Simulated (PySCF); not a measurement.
# Ga2H4Cl2: electronic excitations at several levels of theory

How much do the electronic excitations of Ga2H4Cl2 (`[Cl+]1[GaH2-][Cl+][GaH2-]1`) depend on the level of theory, and what does each level cost?

Computed with PySCF 2.14.0, with density-fitted response routines of our own, on a single molecule in the gas phase. Atoms count from 0, in the outputs and in this text.

### 1 The starting structure

8 atoms, charge 0, multiplicity 1; geometry from: GFN2-xTB. The atoms were then displaced at random by about 0.01 Å, so the start is not that level's minimum.

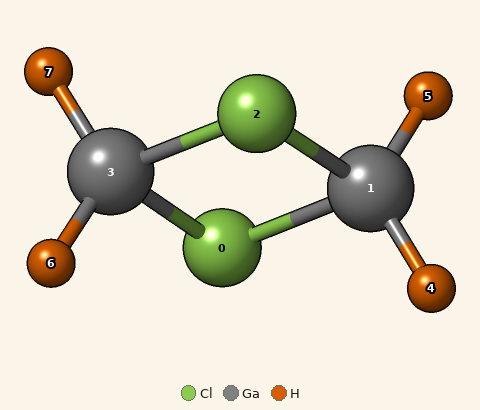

As it starts; chlorine green, gallium grey, hydrogen orange, atoms numbered; sticks join atoms by distance.

### 2 Geometry optimisation at PBE0-D3(BJ)/def2-SVP

The job: settings as JSON, then the geometry in Å.

```
{"job": {"xc": "PBE0", "basis": "def2-SVP", "d3": "d3bj", "grid": 1, "shake": 0.01, "kind": "geom"}, "charge": 0, "multiplicity": 1}
Cl     0.108270     0.088130    -1.594490
Ga     1.617600     0.108290     0.090490
Cl    -0.105190    -0.114250     1.581860
Ga    -1.587370    -0.108640    -0.103220
H      2.452080    -1.200000     0.037110
H      2.245100     1.528020     0.223670
H     -2.239150    -1.521910    -0.231980
H     -2.436220     1.201230    -0.055900
```

Command:

```console
> OMP_NUM_THREADS=1 python probes_run.py task.json out
```

The driver reads the jobs from task.json and runs them one after another.

The log of the run:

```text
step   0  E = -4771.03198045  max force = 0.036549
step   1  E = -4771.03993375  max force = 0.014761
step   2  E = -4771.04113078  max force = 0.009447
step   3  E = -4771.04185176  max force = 0.001288
step   4  E = -4771.04191027  max force = 0.000966
step   5  E = -4771.04200075  max force = 0.001004
step   6  E = -4771.04204612  max force = 0.001273
step   7  E = -4771.04208059  max force = 0.000829
step   8  E = -4771.04210259  max force = 0.000556
step   9  E = -4771.04211237  max force = 0.000318
optimisation converged
```

Run time: 66 s. Hardware: 1 thread of Arm Neoverse V2, shared host; peak memory 0.56 GiB.

Along the way:

```
step  energy from step 0 (eV)  largest force component (eV/Å)
   0                   0.0000                          1.8794
   1                  -0.2164                          0.7590
   2                  -0.2490                          0.4858
   3                  -0.2686                          0.0662
   4                  -0.2702                          0.0497
   5                  -0.2727                          0.0516
   6                  -0.2739                          0.0655
   7                  -0.2748                          0.0426
   8                  -0.2754                          0.0286
   9                  -0.2757                          0.0164
```

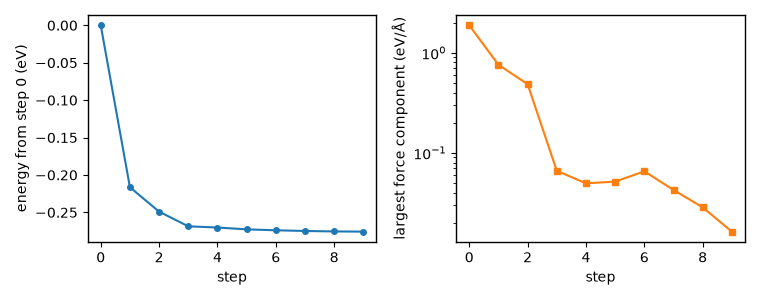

Energy and force, step by step.

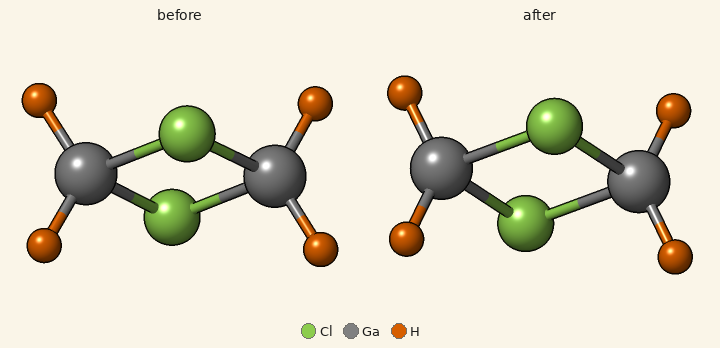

Before and after, at one scale.

Distances of close pairs at the start and the end, largest changes first:

```
   bond  before (Å)  after (Å)  change (Å)
Cl2–Ga3       2.244      2.371      +0.126
Cl0–Ga3       2.267      2.377      +0.110
Cl0–Ga1       2.262      2.371      +0.109
Ga1–Cl2       2.289      2.377      +0.088
 Ga3–H7       1.562      1.554      -0.008
 Ga3–H6       1.562      1.554      -0.008
 Ga1–H5       1.558      1.554      -0.004
 Ga1–H4       1.553      1.554      +0.001
```

The final coordinates are the input of the step that follows.

```
                         at the end point                value
  point group (found at 0.08 Å tolerance)                  D2h
rotational constants (GHz, main isotopes)  2.499, 1.191, 0.829
                        dipole moment (D)                 0.01
```

### 3 TDDFT and polarisability: B3LYP/def2-SVPD

The job: settings as JSON, then the geometry in Å.

```
{"job": {"kind": "uv", "xc": "B3LYP", "basis": "def2-SVPD", "ip": true}, "charge": 0, "multiplicity": 1}
Cl     0.068593     0.070737    -1.626783
Ga     1.755615     0.140702     0.037898
Cl     0.061198     0.073380     1.704089
Ga    -1.625223     0.001593     0.039644
H      2.424718    -1.261503     0.042487
H      2.305524     1.593965     0.040734
H     -2.175517    -1.451499     0.036843
H     -2.298227     1.401982     0.035312
```

Method: TDDFT B3LYP/def2-SVPD, vertical, gas phase, core orbitals frozen in the response.

The log of the run:

```text
coarse grid: 37352 points
cycle   1  E = -4771.9064961546  dE = -9.235e-01  |g| = 7.806e-01  |ddm| = 3.100e+00
cycle   2  E = -4771.8472074990  dE =  5.929e-02  |g| = 1.041e+00  |ddm| = 1.602e+00
cycle   3  E = -4771.9863556629  dE = -1.391e-01  |g| = 1.972e-02  |ddm| = 9.430e-01
cycle   4  E = -4771.9864755575  dE = -1.199e-04  |g| = 9.799e-03  |ddm| = 4.159e-02
cycle   5  E = -4771.9865025987  dE = -2.704e-05  |g| = 2.314e-03  |ddm| = 1.280e-02
cycle   6  E = -4771.9865043155  dE = -1.717e-06  |g| = 1.368e-04  |ddm| = 3.603e-03
final grid: 71560 points
cycle   7  E = -4771.9861704929  dE = -4.912e-08  |g| = 9.183e-05  |ddm| = 1.713e-03
cycle   8  E = -4771.9861704928  dE =  1.191e-10  |g| = 1.062e-04  |ddm| = 2.748e-04
cycle   9  E = -4771.9861704950  dE = -2.219e-09  |g| = 1.266e-05  |ddm| = 1.286e-04
cycle  10  E = -4771.9861704951  dE = -1.182e-11  |g| = 4.705e-06  |ddm| = 1.433e-05
converged SCF energy = -4771.9861704951

Static polarisability (au): isotropic 87.100, principal 78.905 83.619 98.776

Singlet excitations
state   eV       nm        f      main configurations
  1   5.9651    207.8   0.00000   H->L 0.99
  2   6.4663    191.7   0.00000   H->L+1 0.98
  3   6.7347    184.1   0.00000   H-1->L 0.94
  4   6.9264    179.0   0.00000   H-2->L 0.99
  5   7.0028    177.0   0.02992   H->L+2 0.51, H-3->L 0.28, H->L+3 0.16
  6   7.0915    174.8   0.00005   H-3->L 0.70, H->L+2 0.21
  7   7.3184    169.4   0.00042   H-1->L+1 0.74, H->L+2 0.16, H->L+3 0.08
  8   7.3300    169.1   0.00000   H-4->L 0.99
  9   7.3869    167.8   0.18015   H->L+3 0.69, H-1->L+1 0.16, H->L+2 0.10
 10   7.4036    167.5   0.00199   H-3->L+1 0.86, H->L+4 0.10

Triplet excitations (Tamm-Dancoff, eV): 5.7422 6.1195 6.3534 6.3761
Vertical ionisation energy (delta-SCF) = 10.2088 eV
Vertical electron affinity (delta-SCF) = -0.2202 eV
```

Wall time 1.9 min (1 thread of Arm Neoverse V2, shared host); peak memory 0.72 GiB.

The orbitals next to the gap, with their largest atomic shares:

```
orbital     eV                         atoms
 HOMO−3  -9.37            Cl0 47 %, Cl2 47 %
 HOMO−2  -9.26  Cl0 25 %, Cl2 25 %, Ga1 13 %
 HOMO−1  -9.01   Ga1 21 %, Ga3 21 %, H5 14 %
   HOMO  -8.25  Cl0 18 %, Cl2 18 %, Ga3 13 %
   LUMO  -1.32  Ga1 25 %, Ga3 25 %, Cl0 14 %
 LUMO+1  -0.86  Ga1 21 %, Ga3 21 %, Cl0 18 %
 LUMO+2  -0.31  Ga1 19 %, Ga3 19 %, Cl2 16 %
```

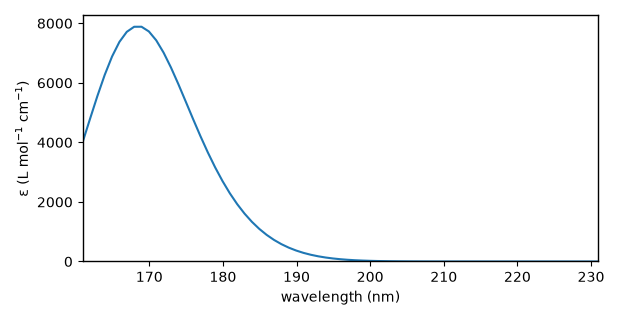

Absorption spectrum: each of the 10 states is a Gaussian band of 0.4 eV half-width at 1/e. Beyond the last state computed it falls off for lack of states.

Ground-state properties from the same run:

```
           property  computed
  dipole moment (D)      0.01
polarisability (Å³)     12.91
 HOMO–LUMO gap (eV)      6.93
      −ε(HOMO) (eV)      8.25
```

### 4 Ultraviolet spectrum: PBE0/def2-SVPD

The job, as its differences from that of step 3:

```diff
@@ -1,2 +1,2 @@
-{"job": {"kind": "uv", "xc": "B3LYP", "basis": "def2-SVPD", "ip": true}, "charge": 0, "multiplicity": 1}
+{"job": {"kind": "uv", "xc": "PBE0", "basis": "def2-SVPD", "ip": true}, "charge": 0, "multiplicity": 1}
 Cl     0.068593     0.070737    -1.626783
```

Level: TDDFT PBE0/def2-SVPD, vertical, gas phase, core orbitals frozen in the response.

The log of the run:

```text
coarse grid: 37352 points
cycle   1  E = -4770.9834431853  dE = -9.519e-01  |g| = 6.869e-01  |ddm| = 3.128e+00
cycle   2  E = -4770.9492838845  dE =  3.416e-02  |g| = 8.778e-01  |ddm| = 1.386e+00
cycle   3  E = -4771.0471315281  dE = -9.785e-02  |g| = 1.471e-02  |ddm| = 7.671e-01
cycle   4  E = -4771.0471956461  dE = -6.412e-05  |g| = 7.327e-03  |ddm| = 3.829e-02
cycle   5  E = -4771.0472098063  dE = -1.416e-05  |g| = 1.707e-03  |ddm| = 1.113e-02
cycle   6  E = -4771.0472107868  dE = -9.806e-07  |g| = 1.500e-04  |ddm| = 3.510e-03
final grid: 71560 points
cycle   7  E = -4771.0468827850  dE = -3.634e-08  |g| = 2.510e-04  |ddm| = 1.593e-03
cycle   8  E = -4771.0468827851  dE = -1.119e-10  |g| = 2.698e-04  |ddm| = 7.506e-04
cycle   9  E = -4771.0468828009  dE = -1.585e-08  |g| = 2.847e-05  |ddm| = 3.581e-04
cycle  10  E = -4771.0468828010  dE = -1.010e-10  |g| = 3.531e-06  |ddm| = 2.797e-05
converged SCF energy = -4771.0468828010

Static polarisability (au): isotropic 86.046, principal 77.507 82.929 97.703

Singlet excitations
state   eV       nm        f      main configurations
  1   6.1283    202.3   0.00000   H->L 0.98
  2   6.6658    186.0   0.00000   H->L+1 0.97
  3   6.8557    180.8   0.00000   H-1->L 0.90, H->L+4 0.09
  4   7.1109    174.4   0.00000   H-2->L 0.99
  5   7.1676    173.0   0.02551   H->L+2 0.73, H-3->L 0.10, H-1->L+1 0.09
  6   7.3593    168.5   0.00133   H-3->L 0.87
  7   7.5566    164.1   0.05950   H-1->L+1 0.80, H->L+2 0.10
  8   7.5921    163.3   0.00000   H-4->L 0.99
  9   7.6470    162.1   0.14610   H->L+3 0.89
 10   7.6682    161.7   0.00005   H-3->L+1 0.66, H->L+4 0.27

Triplet excitations (Tamm-Dancoff, eV): 5.8518 6.2628 6.3922 6.5073
Vertical ionisation energy (delta-SCF) = 10.2817 eV
```

Run time: 79 s. Hardware: 1 thread of Arm Neoverse V2, shared host; peak memory 0.74 GiB.

This run: HOMO -8.46 eV, LUMO -1.10 eV; lowest singlet 6.13 eV.

### 5 TDDFT and polarisability: BHandHLYP/def2-SVPD

The job, as its differences from that of step 4:

```diff
@@ -1,2 +1,2 @@
-{"job": {"kind": "uv", "xc": "PBE0", "basis": "def2-SVPD", "ip": true}, "charge": 0, "multiplicity": 1}
+{"job": {"kind": "uv", "xc": "BHandHLYP", "basis": "def2-SVPD", "ip": true}, "charge": 0, "multiplicity": 1}
 Cl     0.068593     0.070737    -1.626783
```

Level: TDDFT BHandHLYP/def2-SVPD, vertical, gas phase, core orbitals frozen in the response.

The log of the run:

```text
coarse grid: 37352 points
cycle   1  E = -4771.7536986417  dE = -9.904e-01  |g| = 5.391e-01  |ddm| = 2.984e+00
cycle   2  E = -4771.7627717142  dE = -9.073e-03  |g| = 5.612e-01  |ddm| = 1.025e+00
cycle   3  E = -4771.8043143106  dE = -4.154e-02  |g| = 2.148e-02  |ddm| = 4.877e-01
cycle   4  E = -4771.8044482066  dE = -1.339e-04  |g| = 1.172e-02  |ddm| = 6.238e-02
cycle   5  E = -4771.8044878208  dE = -3.961e-05  |g| = 1.601e-03  |ddm| = 1.810e-02
cycle   6  E = -4771.8044885401  dE = -7.193e-07  |g| = 1.949e-04  |ddm| = 2.906e-03
final grid: 71560 points
cycle   7  E = -4771.8042869815  dE = -3.475e-08  |g| = 1.341e-04  |ddm| = 1.180e-03
cycle   8  E = -4771.8042869834  dE = -1.930e-09  |g| = 1.172e-04  |ddm| = 2.232e-04
cycle   9  E = -4771.8042869849  dE = -1.517e-09  |g| = 1.061e-05  |ddm| = 8.629e-05
cycle  10  E = -4771.8042869849  dE = -3.092e-11  |g| = 6.286e-06  |ddm| = 2.103e-05
converged SCF energy = -4771.8042869849

Static polarisability (au): isotropic 83.164, principal 75.488 80.273 93.732

Singlet excitations
state   eV       nm        f      main configurations
  1   6.7124    184.7   0.00000   H->L 0.92
  2   7.3003    169.8   0.00000   H->L+1 0.87
  3   7.3393    168.9   0.00000   H-1->L 0.73, H->L+4 0.22
  4   7.6674    161.7   0.02478   H->L+3 0.42, H->L+2 0.26, H-1->L+1 0.16
  5   7.6699    161.7   0.00000   H-2->L 0.94
  6   8.0618    153.8   0.00255   H-3->L 0.68, H-1->L+1 0.19
  7   8.1588    152.0   0.27911   H->L+2 0.64, H-1->L+1 0.13, H-3->L 0.10
  8   8.2239    150.8   0.00000   H-4->L 0.97
  9   8.3238    149.0   0.00000   H-3->L+1 0.77, H-3->L+7 0.10
 10   8.5336    145.3   0.00000   H-2->L+1 0.91

Triplet excitations (Tamm-Dancoff, eV): 6.3698 6.8042 6.8204 6.9399
Vertical ionisation energy (delta-SCF) = 10.7266 eV
```

Run time: 65 s. Hardware: 1 thread of Arm Neoverse V2, shared host; peak memory 0.74 GiB.

In short: HOMO -9.65 eV, LUMO -0.35 eV; lowest singlet 6.71 eV.

### 6 Excited states and response: CAM-B3LYP/def2-SVPD

The job, as its differences from that of step 5:

```diff
@@ -1,2 +1,2 @@
-{"job": {"kind": "uv", "xc": "BHandHLYP", "basis": "def2-SVPD", "ip": true}, "charge": 0, "multiplicity": 1}
+{"job": {"kind": "uv", "xc": "CAM-B3LYP", "basis": "def2-SVPD", "ip": true}, "charge": 0, "multiplicity": 1}
 Cl     0.068593     0.070737    -1.626783
```

Level: TDDFT CAM-B3LYP/def2-SVPD, vertical, gas phase, core orbitals frozen in the response.

The log of the run:

```text
coarse grid: 37352 points
cycle   1  E = -4772.0398900349  dE = -9.668e-01  |g| = 7.199e-01  |ddm| = 2.935e+00
cycle   2  E = -4772.0345119154  dE =  5.378e-03  |g| = 8.246e-01  |ddm| = 1.322e+00
cycle   3  E = -4772.1151777303  dE = -8.067e-02  |g| = 2.624e-02  |ddm| = 6.568e-01
cycle   4  E = -4772.1153805750  dE = -2.028e-04  |g| = 1.398e-02  |ddm| = 7.070e-02
cycle   5  E = -4772.1154398620  dE = -5.929e-05  |g| = 2.045e-03  |ddm| = 2.181e-02
cycle   6  E = -4772.1154414589  dE = -1.597e-06  |g| = 2.884e-04  |ddm| = 4.656e-03
final grid: 71560 points
cycle   7  E = -4772.1151178897  dE = -6.326e-08  |g| = 3.102e-04  |ddm| = 1.404e-03
cycle   8  E = -4772.1151178930  dE = -3.312e-09  |g| = 3.298e-04  |ddm| = 5.484e-04
cycle   9  E = -4772.1151179047  dE = -1.176e-08  |g| = 2.561e-05  |ddm| = 2.552e-04
cycle  10  E = -4772.1151179049  dE = -2.055e-10  |g| = 9.571e-06  |ddm| = 4.441e-05
converged SCF energy = -4772.1151179049

Static polarisability (au): isotropic 85.640, principal 77.625 82.439 96.854

Singlet excitations
state   eV       nm        f      main configurations
  1   6.4074    193.5   0.00000   H->L 0.92
  2   6.9387    178.7   0.00000   H->L+1 0.87
  3   7.0620    175.6   0.00001   H-1->L 0.72, H->L+4 0.24
  4   7.3552    168.6   0.03777   H->L+3 0.55, H-1->L+1 0.17, H-3->L 0.12
  5   7.3848    167.9   0.00000   H-2->L 0.95
  6   7.6776    161.5   0.00000   H-3->L 0.75, H-1->L+1 0.14
  7   7.8523    157.9   0.00001   H-4->L 0.97
  8   7.8642    157.7   0.24278   H->L+2 0.75, H-1->L+1 0.15
  9   7.9219    156.5   0.00001   H-3->L+1 0.83, H-3->L+7 0.11
 10   8.1764    151.6   0.00000   H-2->L+1 0.64, H-4->L+1 0.27

Triplet excitations (Tamm-Dancoff, eV): 6.0927 6.4951 6.5767 6.6812
Vertical ionisation energy (delta-SCF) = 10.6606 eV
Vertical electron affinity (delta-SCF) = -0.4329 eV
```

It took 1.7 min on 1 thread of Arm Neoverse V2, shared host; peak memory 0.84 GiB.

This run: HOMO -9.81 eV, LUMO -0.23 eV; lowest singlet 6.41 eV.

### 7 Excited states and response: wB97X-D/def2-SVPD

The job, as its differences from that of step 6:

```diff
@@ -1,2 +1,2 @@
-{"job": {"kind": "uv", "xc": "CAM-B3LYP", "basis": "def2-SVPD", "ip": true}, "charge": 0, "multiplicity": 1}
+{"job": {"kind": "uv", "xc": "wB97X-D", "basis": "def2-SVPD", "ip": true}, "charge": 0, "multiplicity": 1}
 Cl     0.068593     0.070737    -1.626783
```

Level: TDDFT wB97X-D/def2-SVPD, vertical, gas phase, core orbitals frozen in the response.

The log of the run:

```text
coarse grid: 37352 points
cycle   1  E = -4771.9046710139  dE = -9.892e-01  |g| = 6.693e-01  |ddm| = 2.935e+00
cycle   2  E = -4771.9164504329  dE = -1.178e-02  |g| = 7.228e-01  |ddm| = 1.272e+00
cycle   3  E = -4771.9789498525  dE = -6.250e-02  |g| = 3.619e-02  |ddm| = 5.763e-01
cycle   4  E = -4771.9793485219  dE = -3.987e-04  |g| = 1.519e-02  |ddm| = 9.405e-02
cycle   5  E = -4771.9794326927  dE = -8.417e-05  |g| = 2.724e-03  |ddm| = 3.316e-02
cycle   6  E = -4771.9794363625  dE = -3.670e-06  |g| = 4.174e-04  |ddm| = 8.020e-03
final grid: 71560 points
cycle   7  E = -4771.9793266076  dE = -1.062e-06  |g| = 1.058e-03  |ddm| = 4.867e-03
cycle   8  E = -4771.9793267576  dE = -1.499e-07  |g| = 6.652e-04  |ddm| = 2.299e-03
cycle   9  E = -4771.9793268556  dE = -9.799e-08  |g| = 4.887e-05  |ddm| = 9.126e-04
cycle  10  E = -4771.9793268565  dE = -9.577e-10  |g| = 3.211e-05  |ddm| = 9.215e-05
cycle  11  E = -4771.9793268567  dE = -2.346e-10  |g| = 5.407e-06  |ddm| = 4.511e-05
converged SCF energy = -4771.9793268567

Static polarisability (au): isotropic 85.245, principal 77.083 82.069 96.582

Singlet excitations
state   eV       nm        f      main configurations
  1   6.5033    190.6   0.00000   H->L 0.90
  2   7.0298    176.4   0.00000   H->L+1 0.84
  3   7.1124    174.3   0.00001   H-1->L 0.71, H->L+4 0.25
  4   7.4308    166.9   0.04814   H->L+3 0.63, H-1->L+1 0.21, H-3->L 0.09
  5   7.4847    165.7   0.00000   H-2->L 0.94
  6   7.7584    159.8   0.00004   H-3->L 0.78, H-1->L+1 0.12
  7   7.9561    155.8   0.00000   H-4->L 0.96
  8   8.0141    154.7   0.25512   H->L+2 0.61, H-1->L+1 0.16, H->L+3 0.09
  9   8.0249    154.5   0.00010   H-3->L+1 0.82, H-3->L+7 0.11
 10   8.2816    149.7   0.00000   H-4->L+1 0.48, H-2->L+1 0.38

Triplet excitations (Tamm-Dancoff, eV): 6.2477 6.6626 6.7323 6.8699
Vertical ionisation energy (delta-SCF) = 10.6323 eV
```

It took 91 s on 1 thread of Arm Neoverse V2, shared host; peak memory 0.83 GiB.

In short: HOMO -10.32 eV, LUMO 0.57 eV; lowest singlet 6.50 eV.

### 8 Ultraviolet spectrum: LC-wPBE/def2-SVPD

The job, as its differences from that of step 7:

```diff
@@ -1,2 +1,2 @@
-{"job": {"kind": "uv", "xc": "wB97X-D", "basis": "def2-SVPD", "ip": true}, "charge": 0, "multiplicity": 1}
+{"job": {"kind": "uv", "xc": "LC-wPBE", "basis": "def2-SVPD", "ip": true}, "charge": 0, "multiplicity": 1}
 Cl     0.068593     0.070737    -1.626783
```

Level: TDDFT LC-wPBE/def2-SVPD, vertical, gas phase, core orbitals frozen in the response.

The log of the run:

```text
coarse grid: 37352 points
cycle   1  E = -4771.0229119830  dE = -1.014e+00  |g| = 7.558e-01  |ddm| = 2.941e+00
cycle   2  E = -4771.0436745692  dE = -2.076e-02  |g| = 7.851e-01  |ddm| = 1.269e+00
cycle   3  E = -4771.1103740468  dE = -6.670e-02  |g| = 4.131e-02  |ddm| = 5.613e-01
cycle   4  E = -4771.1110085237  dE = -6.345e-04  |g| = 1.737e-02  |ddm| = 1.102e-01
cycle   5  E = -4771.1111307569  dE = -1.222e-04  |g| = 2.873e-03  |ddm| = 4.073e-02
cycle   6  E = -4771.1111352474  dE = -4.490e-06  |g| = 5.623e-04  |ddm| = 9.471e-03
final grid: 71560 points
cycle   7  E = -4771.1106837686  dE = -2.990e-07  |g| = 4.652e-04  |ddm| = 2.069e-03
cycle   8  E = -4771.1106838089  dE = -4.030e-08  |g| = 4.748e-04  |ddm| = 7.159e-04
cycle   9  E = -4771.1106838348  dE = -2.590e-08  |g| = 6.317e-05  |ddm| = 3.526e-04
cycle  10  E = -4771.1106838386  dE = -3.822e-09  |g| = 2.370e-05  |ddm| = 2.419e-04
cycle  11  E = -4771.1106838389  dE = -2.256e-10  |g| = 1.739e-06  |ddm| = 5.379e-05
converged SCF energy = -4771.1106838389

Static polarisability (au): isotropic 83.310, principal 74.924 80.675 94.330

Singlet excitations
state   eV       nm        f      main configurations
  1   6.8971    179.8   0.00000   H->L 0.82, H-1->L+4 0.10
  2   7.4163    167.2   0.00001   H-1->L 0.62, H->L+4 0.27
  3   7.4229    167.0   0.00000   H->L+1 0.69, H->L+7 0.15, H-1->L+3 0.09
  4   7.7842    159.3   0.03903   H->L+3 0.55, H-1->L+1 0.22
  5   7.9023    156.9   0.00000   H-2->L 0.87
  6   8.3442    148.6   0.00331   H-3->L 0.62, H-1->L+1 0.16, H->L+2 0.10
  7   8.4612    146.5   0.00074   H-3->L+1 0.63, H-3->L+7 0.19
  8   8.5046    145.8   0.36114   H->L+2 0.45, H->L+5 0.18, H-3->L 0.10
  9   8.5335    145.3   0.00001   H-4->L 0.92
 10   8.6986    142.5   0.00000   H-4->L+1 0.68, H-4->L+7 0.19

Triplet excitations (Tamm-Dancoff, eV): 6.4442 6.7921 6.8451 7.0066
Vertical ionisation energy (delta-SCF) = 11.1507 eV
```

Run time: 85 s. Hardware: 1 thread of Arm Neoverse V2, shared host; peak memory 0.71 GiB.

Key values: HOMO -11.18 eV, LUMO 0.89 eV; lowest singlet 6.90 eV.

### 9 Ultraviolet spectrum: PBE0/6-31G*

The job, as its differences from that of step 8:

```diff
@@ -1,2 +1,2 @@
-{"job": {"kind": "uv", "xc": "LC-wPBE", "basis": "def2-SVPD", "ip": true}, "charge": 0, "multiplicity": 1}
+{"job": {"kind": "uv", "xc": "PBE0", "basis": "6-31G*"}, "charge": 0, "multiplicity": 1}
 Cl     0.068593     0.070737    -1.626783
```

Level: TDDFT PBE0/6-31G*, vertical, gas phase, core orbitals frozen in the response.

The log of the run:

```text
coarse grid: 37352 points
cycle   1  E = -4771.1448850241  dE = -8.938e-01  |g| = 6.796e-01  |ddm| = 2.719e+00
cycle   2  E = -4771.1128126890  dE =  3.207e-02  |g| = 8.885e-01  |ddm| = 1.139e+00
cycle   3  E = -4771.2093894464  dE = -9.658e-02  |g| = 1.759e-02  |ddm| = 5.832e-01
cycle   4  E = -4771.2094838280  dE = -9.438e-05  |g| = 8.760e-03  |ddm| = 4.487e-02
cycle   5  E = -4771.2095079159  dE = -2.409e-05  |g| = 1.683e-03  |ddm| = 1.387e-02
cycle   6  E = -4771.2095087614  dE = -8.455e-07  |g| = 1.262e-04  |ddm| = 2.708e-03
final grid: 71560 points
cycle   7  E = -4771.2091814446  dE = -2.591e-08  |g| = 1.724e-04  |ddm| = 8.499e-04
cycle   8  E = -4771.2091814452  dE = -6.094e-10  |g| = 1.846e-04  |ddm| = 3.877e-04
cycle   9  E = -4771.2091814517  dE = -6.433e-09  |g| = 1.932e-05  |ddm| = 1.769e-04
cycle  10  E = -4771.2091814517  dE = -5.184e-11  |g| = 2.493e-06  |ddm| = 1.572e-05
converged SCF energy = -4771.2091814517

Static polarisability (au): isotropic 71.397, principal 62.245 67.724 84.222

Singlet excitations
state   eV       nm        f      main configurations
  1   6.1836    200.5   0.00000   H->L 0.98
  2   6.8164    181.9   0.00000   H->L+1 0.97
  3   6.9873    177.4   0.00000   H-1->L 0.89, H->L+3 0.10
  4   7.1410    173.6   0.00000   H-2->L 0.99
  5   7.2088    172.0   0.02912   H->L+2 0.55, H-3->L 0.39
  6   7.3515    168.7   0.00010   H-3->L 0.60, H->L+2 0.35
  7   7.5323    164.6   0.00000   H-4->L 0.99
  8   7.7261    160.5   0.00015   H-3->L+1 0.64, H->L+3 0.29
  9   7.7977    159.0   0.01396   H-1->L+1 0.89, H->L+2 0.08
 10   7.8775    157.4   0.00000   H->L+3 0.60, H-3->L+1 0.33

Triplet excitations (Tamm-Dancoff, eV): 5.9343 6.4354 6.5500 6.6943
```

Wall time 9.2 s (1 thread of Arm Neoverse V2, shared host); peak memory 0.52 GiB.

Key values: HOMO -8.45 eV, LUMO -1.03 eV; lowest singlet 6.18 eV.

(Continued in part 2 of 2.)
